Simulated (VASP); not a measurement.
Mg12B: molecular dynamics (part 1 of 5)

The run: molecular dynamics of Mg12B (defect cell, 13 atoms in the cell). Method and program: Kohn-Sham DFT of a periodic cell, PBEsol, VASP PAW PBE potentials, recommended, no spin polarisation (VASP 6.6.1).

It belongs to a series of runs on one base structure; here: dynamics from the start.

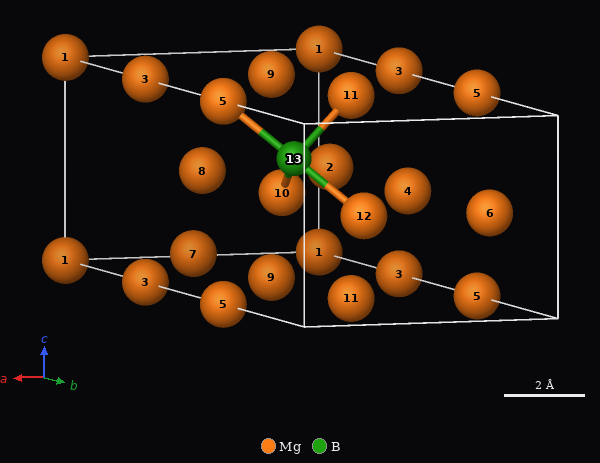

*The structure as given in the input (ball-and-stick view of the cell of the calculation, seen at an oblique angle; bonded neighbours outside the cell are drawn too; atoms are numbered from 1 in the order of the input). An atom can appear more than once, as a periodic image.*

INCAR:
```
SYSTEM = Mg12B
PREC = Accurate
ENCUT = 520
EDIFF = 1E-5
ISMEAR = -1
SIGMA = 0.05
LREAL = .FALSE.
LASPH = .TRUE.
NELM = 100
ALGO = Fast
ISIF = 2
LWAVE = .FALSE.
LCHARG = .FALSE.
GGA = PS
NBANDS = 26
IBRION = 0
NSW = 40
POTIM = 1.0
TEBEG = 1200.0
TEEND = 1200.0
ISYM = 0
NELMIN = 4
RANDOM_SEED = 17138 0 0
MDALGO = 3
LANGEVIN_GAMMA = 5 5
```

KPOINTS:
```
Automatic mesh
0
G
  2 2 2
  0 0 0
```

POSCAR:
```
Mg12B
1.0
    6.4200000000      0.0000000000      0.0000000000
   -4.8150000000      8.3398250000      0.0000000000
    0.0000000000      0.0000000000      5.2130400000
Mg B
12 1
Direct
    0.0039435800      0.0059033600     -0.0000058000
    0.1704148200      0.2274701300      0.4984644400
   -0.0056945800      0.3299669000     -0.0006939700
    0.1622981700      0.5444556700      0.4852524500
    0.0006992800      0.6623560400      0.0001975500
    0.1715544200      0.8963400100      0.4933324400
    0.5042723700      0.0109810100      0.0147447100
    0.6711268000      0.2253882600      0.5013003700
    0.4954588800      0.3278469400      0.0014344500
    0.6621673300      0.5487503300      0.4987097600
    0.4937445100      0.6588991800      0.0071084200
    0.6654332200      0.8941757900      0.4986601800
    0.8302384000      0.7770504900      0.7485491900
```

Hardware: 1 thread of AMD EPYC (Zen 3), 1656 GiB of memory available, shared host.

Run as:
```bash
cat potpaw_PBE.64/Mg/POTCAR potpaw_PBE.64/B/POTCAR > POTCAR
mpirun -np 1 vasp_std > vasp.out
```

OSZICAR:
```
N       E                     dE             d eps       ncg     rms          rms(c)
DAV:   1     0.270194464259E+02    0.27019E+02   -0.80426E+03   416   0.746E+02
DAV:   2    -0.253340219996E+02   -0.52353E+02   -0.48157E+02   500   0.962E+01
DAV:   3    -0.295050389093E+02   -0.41710E+01   -0.40849E+01   532   0.221E+01
DAV:   4    -0.295832469301E+02   -0.78208E-01   -0.78081E-01   488   0.320E+00
DAV:   5    -0.295841549459E+02   -0.90802E-03   -0.90790E-03   548   0.392E-01    0.737E+00
RMM:   6    -0.265990352622E+02    0.29851E+01   -0.83475E+00   416   0.639E+00    0.286E+00
RMM:   7    -0.263060927508E+02    0.29294E+00   -0.52795E-01   416   0.263E+00    0.147E+00
RMM:   8    -0.262623815459E+02    0.43711E-01   -0.57068E-02   416   0.986E-01    0.650E-01
RMM:   9    -0.262507047279E+02    0.11677E-01   -0.18653E-02   416   0.546E-01    0.102E-01
RMM:  10    -0.262504173982E+02    0.28733E-03   -0.17201E-03   416   0.179E-01    0.499E-02
RMM:  11    -0.262503485688E+02    0.68829E-04   -0.43879E-04   417   0.720E-02    0.139E-02
RMM:  12    -0.262503451772E+02    0.33916E-05   -0.53194E-05   361   0.272E-02
      1 T=  1177. E= -.24272045E+02 F= -.26250345E+02 E0= -.26228347E+02  EK= 0.19783E+01 SP= 0.00E+00 SK= 0.00E+00
       N       E                     dE             d eps       ncg     rms          rms(c)
DAV:   1    -0.262472757962E+02    0.30728E-02   -0.24079E-01   496   0.214E+00    0.875E-02
RMM:   2    -0.262472603926E+02    0.15404E-04   -0.60305E-03   416   0.319E-01    0.448E-02
RMM:   3    -0.262472275067E+02    0.32886E-04   -0.67615E-04   417   0.119E-01    0.237E-02
RMM:   4    -0.262472209504E+02    0.65563E-05   -0.17225E-04   416   0.563E-02    0.745E-03
RMM:   5    -0.262472229342E+02   -0.19838E-05   -0.26587E-05   322   0.260E-02
      2 T=  1133. E= -.24343815E+02 F= -.26247223E+02 E0= -.26224819E+02  EK= 0.19034E+01 SP= 0.00E+00 SK= 0.00E+00
       N       E                     dE             d eps       ncg     rms          rms(c)
DAV:   1    -0.262356947846E+02    0.11526E-01   -0.50320E-03   500   0.394E-01    0.118E-02
RMM:   2    -0.262357553491E+02   -0.60565E-04   -0.65906E-04   416   0.128E-01    0.579E-03
RMM:   3    -0.262357587908E+02   -0.34417E-05   -0.44692E-05   398   0.362E-02    0.360E-03
RMM:   4    -0.262357591962E+02   -0.40537E-06   -0.86824E-06   262   0.148E-02
      3 T=  1105. E= -.24379608E+02 F= -.26235759E+02 E0= -.26213053E+02  EK= 0.18562E+01 SP= 0.00E+00 SK= 0.00E+00
       N       E                     dE             d eps       ncg     rms          rms(c)
DAV:   1    -0.262165529267E+02    0.19206E-01   -0.40938E-03   540   0.368E-01    0.978E-03
RMM:   2    -0.262166052672E+02   -0.52341E-04   -0.53897E-04   416   0.119E-01    0.603E-03
RMM:   3    -0.262166078912E+02   -0.26239E-05   -0.32479E-05   341   0.319E-02    0.404E-03
RMM:   4    -0.262166081562E+02   -0.26501E-06   -0.61814E-06   239   0.125E-02
      4 T=  1128. E= -.24320515E+02 F= -.26216608E+02 E0= -.26193728E+02  EK= 0.18961E+01 SP= 0.00E+00 SK= 0.00E+00
       N       E                     dE             d eps       ncg     rms          rms(c)
DAV:   1    -0.261889730980E+02    0.27635E-01   -0.41763E-03   458   0.369E-01    0.988E-03
RMM:   2    -0.261890261873E+02   -0.53089E-04   -0.54428E-04   416   0.120E-01    0.516E-03
RMM:   3    -0.261890292267E+02   -0.30394E-05   -0.34165E-05   374   0.328E-02    0.335E-03
RMM:   4    -0.261890297021E+02   -0.47545E-06   -0.63201E-06   241   0.133E-02
      5 T=  1121. E= -.24305898E+02 F= -.26189030E+02 E0= -.26166114E+02  EK= 0.18831E+01 SP= 0.00E+00 SK= 0.00E+00
       N       E                     dE             d eps       ncg     rms          rms(c)
DAV:   1    -0.261562201119E+02    0.32809E-01   -0.44857E-03   456   0.375E-01    0.126E-02
RMM:   2    -0.261562721841E+02   -0.52072E-04   -0.56559E-04   416   0.120E-01    0.590E-03
RMM:   3    -0.261562747743E+02   -0.25902E-05   -0.34650E-05   360   0.323E-02    0.364E-03
RMM:   4    -0.261562752152E+02   -0.44093E-06   -0.61892E-06   240   0.128E-02
      6 T=  1058. E= -.24377636E+02 F= -.26156275E+02 E0= -.26133418E+02  EK= 0.17786E+01 SP= 0.00E+00 SK= 0.00E+00
       N       E                     dE             d eps       ncg     rms          rms(c)
DAV:   1    -0.261182734648E+02    0.38001E-01   -0.29911E-03   456   0.307E-01    0.825E-03
RMM:   2    -0.261183096089E+02   -0.36144E-04   -0.37021E-04   416   0.959E-02    0.442E-03
RMM:   3    -0.261183114230E+02   -0.18141E-05   -0.22506E-05   294   0.261E-02    0.313E-03
RMM:   4    -0.261183115410E+02   -0.11800E-06   -0.37855E-06   232   0.996E-03
      7 T=  1016. E= -.24411577E+02 F= -.26118312E+02 E0= -.26095602E+02  EK= 0.17067E+01 SP= 0.00E+00 SK= 0.00E+00
       N       E                     dE             d eps       ncg     rms          rms(c)
DAV:   1    -0.260760589401E+02    0.42252E-01   -0.30540E-03   440   0.301E-01    0.702E-03
RMM:   2    -0.260760937942E+02   -0.34854E-04   -0.35814E-04   416   0.935E-02    0.442E-03
RMM:   3    -0.260760956923E+02   -0.18981E-05   -0.23794E-05   300   0.268E-02    0.299E-03
RMM:   4    -0.260760958226E+02   -0.13024E-06   -0.44109E-06   231   0.108E-02
      8 T=   975. E= -.24437385E+02 F= -.26076096E+02 E0= -.26053648E+02  EK= 0.16387E+01 SP= 0.00E+00 SK= 0.00E+00
       N       E                     dE             d eps       ncg     rms          rms(c)
DAV:   1    -0.260300550354E+02    0.46041E-01   -0.57202E-03   424   0.383E-01    0.123E-02
RMM:   2    -0.260300989599E+02   -0.43924E-04   -0.50088E-04   416   0.107E-01    0.651E-03
RMM:   3    -0.260301002301E+02   -0.12703E-05   -0.33835E-05   349   0.302E-02    0.334E-03
RMM:   4    -0.260301005024E+02   -0.27231E-06   -0.67225E-06   237   0.122E-02
      9 T=   959. E= -.24419214E+02 F= -.26030101E+02 E0= -.26008005E+02  EK= 0.16109E+01 SP= 0.00E+00 SK= 0.00E+00
       N       E                     dE             d eps       ncg     rms          rms(c)
DAV:   1    -0.259793226162E+02    0.50778E-01   -0.36621E-03   432   0.327E-01    0.103E-02
RMM:   2    -0.259793607330E+02   -0.38117E-04   -0.42079E-04   416   0.101E-01    0.518E-03
RMM:   3    -0.259793625993E+02   -0.18663E-05   -0.27014E-05   328   0.281E-02    0.334E-03
RMM:   4    -0.259793627453E+02   -0.14595E-06   -0.52254E-06   238   0.112E-02
     10 T=   949. E= -.24385244E+02 F= -.25979363E+02 E0= -.25957663E+02  EK= 0.15941E+01 SP= 0.00E+00 SK= 0.00E+00
       N       E                     dE             d eps       ncg     rms          rms(c)
DAV:   1    -0.259286970659E+02    0.50666E-01   -0.98461E-03   416   0.459E-01    0.193E-02
RMM:   2    -0.259287375199E+02   -0.40454E-04   -0.61250E-04   416   0.115E-01    0.905E-03
RMM:   3    -0.259287384219E+02   -0.90199E-06   -0.60629E-05   408   0.365E-02    0.290E-03
RMM:   4    -0.259287393140E+02   -0.89205E-06   -0.82547E-06   247   0.144E-02
     11 T=   927. E= -.24371484E+02 F= -.25928739E+02 E0= -.25907474E+02  EK= 0.15573E+01 SP= 0.00E+00 SK= 0.00E+00
       N       E                     dE             d eps       ncg     rms          rms(c)
DAV:   1    -0.258770730266E+02    0.51665E-01   -0.11022E-02   420   0.484E-01    0.152E-02
RMM:   2    -0.258771154172E+02   -0.42391E-04   -0.56168E-04   416   0.108E-01    0.834E-03
RMM:   3    -0.258771156216E+02   -0.20443E-06   -0.49979E-05   387   0.332E-02    0.298E-03
RMM:   4    -0.258771161866E+02   -0.56503E-06   -0.74615E-06   251   0.132E-02
     12 T=   918. E= -.24333985E+02 F= -.25877116E+02 E0= -.25856258E+02  EK= 0.15431E+01 SP= 0.00E+00 SK= 0.00E+00
       N       E                     dE             d eps       ncg     rms          rms(c)
DAV:   1    -0.258232733494E+02    0.53842E-01   -0.21846E-03   436   0.252E-01    0.686E-03
RMM:   2    -0.258233039080E+02   -0.30559E-04   -0.31571E-04   416   0.862E-02    0.435E-03
RMM:   3    -0.258233057057E+02   -0.17977E-05   -0.22498E-05   309   0.255E-02    0.283E-03
RMM:   4    -0.258233058398E+02   -0.13409E-06   -0.41983E-06   233   0.106E-02
     13 T=   920. E= -.24277893E+02 F= -.25823306E+02 E0= -.25802831E+02  EK= 0.15454E+01 SP= 0.00E+00 SK= 0.00E+00
       N       E                     dE             d eps       ncg     rms          rms(c)
DAV:   1    -0.257675181308E+02    0.55788E-01   -0.98846E-03   420   0.469E-01    0.138E-02
RMM:   2    -0.257675684223E+02   -0.50291E-04   -0.60583E-04   416   0.112E-01    0.804E-03
RMM:   3    -0.257675690025E+02   -0.58022E-06   -0.47080E-05   393   0.336E-02    0.315E-03
RMM:   4    -0.257675694241E+02   -0.42165E-06   -0.81759E-06   249   0.139E-02
     14 T=   899. E= -.24256966E+02 F= -.25767569E+02 E0= -.25747453E+02  EK= 0.15106E+01 SP= 0.00E+00 SK= 0.00E+00
       N       E                     dE             d eps       ncg     rms          rms(c)
DAV:   1    -0.257101473498E+02    0.57422E-01   -0.41561E-03   416   0.341E-01    0.975E-03
RMM:   2    -0.257101921708E+02   -0.44821E-04   -0.47880E-04   416   0.104E-01    0.590E-03
RMM:   3    -0.257101940338E+02   -0.18630E-05   -0.32050E-05   359   0.298E-02    0.341E-03
RMM:   4    -0.257101941385E+02   -0.10468E-06   -0.60732E-06   249   0.120E-02
     15 T=   837. E= -.24303065E+02 F= -.25710194E+02 E0= -.25690360E+02  EK= 0.14071E+01 SP= 0.00E+00 SK= 0.00E+00
       N       E                     dE             d eps       ncg     rms          rms(c)
DAV:   1    -0.256569715320E+02    0.53223E-01   -0.54656E-03   416   0.367E-01    0.110E-02
RMM:   2    -0.256570184189E+02   -0.46887E-04   -0.53879E-04   416   0.106E-01    0.756E-03
RMM:   3    -0.256570189670E+02   -0.54809E-06   -0.36897E-05   370   0.310E-02    0.399E-03
RMM:   4    -0.256570188856E+02    0.81427E-07   -0.79167E-06   246   0.131E-02
     16 T=   792. E= -.24325701E+02 F= -.25657019E+02 E0= -.25637382E+02  EK= 0.13313E+01 SP= 0.00E+00 SK= 0.00E+00
       N       E                     dE             d eps       ncg     rms          rms(c)
DAV:   1    -0.256039277643E+02    0.53091E-01   -0.72676E-03   416   0.423E-01    0.118E-02
RMM:   2    -0.256039799398E+02   -0.52176E-04   -0.59083E-04   416   0.112E-01    0.729E-03
RMM:   3    -0.256039811367E+02   -0.11969E-05   -0.40823E-05   375   0.325E-02    0.401E-03
RMM:   4    -0.256039811782E+02   -0.41450E-07   -0.86285E-06   248   0.137E-02
     17 T=   782. E= -.24290605E+02 F= -.25603981E+02 E0= -.25584472E+02  EK= 0.13134E+01 SP= 0.00E+00 SK= 0.00E+00
       N       E                     dE             d eps       ncg     rms          rms(c)
DAV:   1    -0.255477545408E+02    0.56227E-01   -0.23968E-03   444   0.286E-01    0.835E-03
RMM:   2    -0.255477918719E+02   -0.37331E-04   -0.37955E-04   416   0.967E-02    0.458E-03
RMM:   3    -0.255477940287E+02   -0.21568E-05   -0.25255E-05   321   0.274E-02    0.334E-03
RMM:   4    -0.255477941263E+02   -0.97555E-07   -0.47138E-06   233   0.111E-02
     18 T=   769. E= -.24254894E+02 F= -.25547794E+02 E0= -.25528382E+02  EK= 0.12929E+01 SP= 0.00E+00 SK= 0.00E+00
       N       E                     dE             d eps       ncg     rms          rms(c)
DAV:   1    -0.254909271008E+02    0.56867E-01   -0.69882E-03   416   0.417E-01    0.112E-02
RMM:   2    -0.254909792021E+02   -0.52101E-04   -0.57245E-04   416   0.111E-01    0.687E-03
RMM:   3    -0.254909801244E+02   -0.92231E-06   -0.36313E-05   356   0.307E-02    0.381E-03
RMM:   4    -0.254909800387E+02    0.85706E-07   -0.72928E-06   240   0.126E-02
     19 T=   759. E= -.24216291E+02 F= -.25490980E+02 E0= -.25471619E+02  EK= 0.12747E+01 SP= 0.00E+00 SK= 0.00E+00
       N       E                     dE             d eps       ncg     rms          rms(c)
DAV:   1    -0.254323689808E+02    0.58611E-01   -0.31450E-03   420   0.318E-01    0.102E-02
RMM:   2    -0.254324166399E+02   -0.47659E-04   -0.50339E-04   416   0.109E-01    0.519E-03
RMM:   3    -0.254324194918E+02   -0.28519E-05   -0.32807E-05   355   0.313E-02    0.379E-03
RMM:   4    -0.254324197177E+02   -0.22598E-06   -0.61024E-06   240   0.127E-02
     20 T=   738. E= -.24191847E+02 F= -.25432420E+02 E0= -.25413053E+02  EK= 0.12406E+01 SP= 0.00E+00 SK= 0.00E+00
       N       E                     dE             d eps       ncg     rms          rms(c)
DAV:   1    -0.253754787869E+02    0.56941E-01   -0.59423E-03   416   0.398E-01    0.106E-02
RMM:   2    -0.253755309404E+02   -0.52153E-04   -0.56548E-04   416   0.112E-01    0.611E-03
RMM:   3    -0.253755327148E+02   -0.17744E-05   -0.35671E-05   347   0.312E-02    0.391E-03
RMM:   4    -0.253755326314E+02    0.83476E-07   -0.69061E-06   243   0.126E-02
     21 T=   667. E= -.24254129E+02 F= -.25375533E+02 E0= -.25356112E+02  EK= 0.11214E+01 SP= 0.00E+00 SK= 0.00E+00
       N       E                     dE             d eps       ncg     rms          rms(c)
DAV:   1    -0.253233721014E+02    0.52161E-01   -0.10342E-02   416   0.488E-01    0.139E-02
RMM:   2    -0.253234314418E+02   -0.59340E-04   -0.70994E-04   416   0.120E-01    0.854E-03
RMM:   3    -0.253234315265E+02   -0.84619E-07   -0.48921E-05   384   0.347E-02    0.404E-03
RMM:   4    -0.253234317877E+02   -0.26129E-06   -0.89801E-06   255   0.142E-02
     22 T=   598. E= -.24319098E+02 F= -.25323432E+02 E0= -.25303938E+02  EK= 0.10043E+01 SP= 0.00E+00 SK= 0.00E+00
       N       E                     dE             d eps       ncg     rms          rms(c)
DAV:   1    -0.252752245711E+02    0.48207E-01   -0.38337E-03   424   0.326E-01    0.101E-02
RMM:   2    -0.252752645641E+02   -0.39993E-04   -0.45575E-04   416   0.102E-01    0.576E-03
RMM:   3    -0.252752664842E+02   -0.19201E-05   -0.29856E-05   331   0.295E-02    0.393E-03
RMM:   4    -0.252752665073E+02   -0.23127E-07   -0.62415E-06   243   0.122E-02
     23 T=   567. E= -.24322457E+02 F= -.25275267E+02 E0= -.25255708E+02  EK= 0.95281E+00 SP= 0.00E+00 SK= 0.00E+00
       N       E                     dE             d eps       ncg     rms          rms(c)
DAV:   1    -0.252278152506E+02    0.47451E-01   -0.24171E-03   432   0.267E-01    0.925E-03
RMM:   2    -0.252278483322E+02   -0.33082E-04   -0.34485E-04   416   0.901E-02    0.477E-03
RMM:   3    -0.252278501291E+02   -0.17968E-05   -0.23172E-05   294   0.260E-02    0.343E-03
RMM:   4    -0.252278503252E+02   -0.19610E-06   -0.42719E-06   234   0.105E-02
     24 T=   547. E= -.24309124E+02 F= -.25227850E+02 E0= -.25208219E+02  EK= 0.91873E+00 SP= 0.00E+00 SK= 0.00E+00
       N       E                     dE             d eps       ncg     rms          rms(c)
DAV:   1    -0.251818599485E+02    0.45990E-01   -0.30553E-03   432   0.287E-01    0.953E-03
RMM:   2    -0.251818951475E+02   -0.35199E-04   -0.38005E-04   416   0.915E-02    0.598E-03
RMM:   3    -0.251818964754E+02   -0.13279E-05   -0.24511E-05   303   0.264E-02    0.395E-03
RMM:   4    -0.251818964259E+02    0.49509E-07   -0.51680E-06   236   0.108E-02
     25 T=   521. E= -.24306527E+02 F= -.25181896E+02 E0= -.25162183E+02  EK= 0.87537E+00 SP= 0.00E+00 SK= 0.00E+00
       N       E                     dE             d eps       ncg     rms          rms(c)
DAV:   1    -0.251358489255E+02    0.46048E-01   -0.32661E-03   424   0.302E-01    0.914E-03
RMM:   2    -0.251358854002E+02   -0.36475E-04   -0.38769E-04   416   0.943E-02    0.516E-03
RMM:   3    -0.251358872099E+02   -0.18097E-05   -0.26163E-05   323   0.273E-02    0.331E-03
RMM:   4    -0.251358873534E+02   -0.14349E-06   -0.48233E-06   230   0.110E-02
     26 T=   501. E= -.24294026E+02 F= -.25135887E+02 E0= -.25116059E+02  EK= 0.84186E+00 SP= 0.00E+00 SK= 0.00E+00
       N       E                     dE             d eps       ncg     rms          rms(c)
DAV:   1    -0.250923337599E+02    0.43553E-01   -0.29614E-03   428   0.279E-01    0.947E-03
RMM:   2    -0.250923666565E+02   -0.32897E-04   -0.36739E-04   416   0.899E-02    0.567E-03
RMM:   3    -0.250923682279E+02   -0.15714E-05   -0.25200E-05   314   0.266E-02    0.414E-03
RMM:   4    -0.250923680519E+02    0.17601E-06   -0.52604E-06   240   0.110E-02
     27 T=   462. E= -.24316188E+02 F= -.25092368E+02 E0= -.25072428E+02  EK= 0.77618E+00 SP= 0.00E+00 SK= 0.00E+00
       N       E                     dE             d eps       ncg     rms          rms(c)
DAV:   1    -0.250531590372E+02    0.39209E-01   -0.24305E-03   420   0.261E-01    0.899E-03
RMM:   2    -0.250531865772E+02   -0.27540E-04   -0.30785E-04   416   0.844E-02    0.429E-03
RMM:   3    -0.250531882350E+02   -0.16577E-05   -0.21002E-05   286   0.247E-02    0.282E-03
RMM:   4    -0.250531884251E+02   -0.19009E-06   -0.35001E-06   238   0.948E-03
```

The PBEsol dynamics run behind this (13 atoms in its input) took 21 min of wall time on one MPI rank of AMD EPYC 7R13 (Zen 3). The machine was shared with other jobs, which can slow a run.
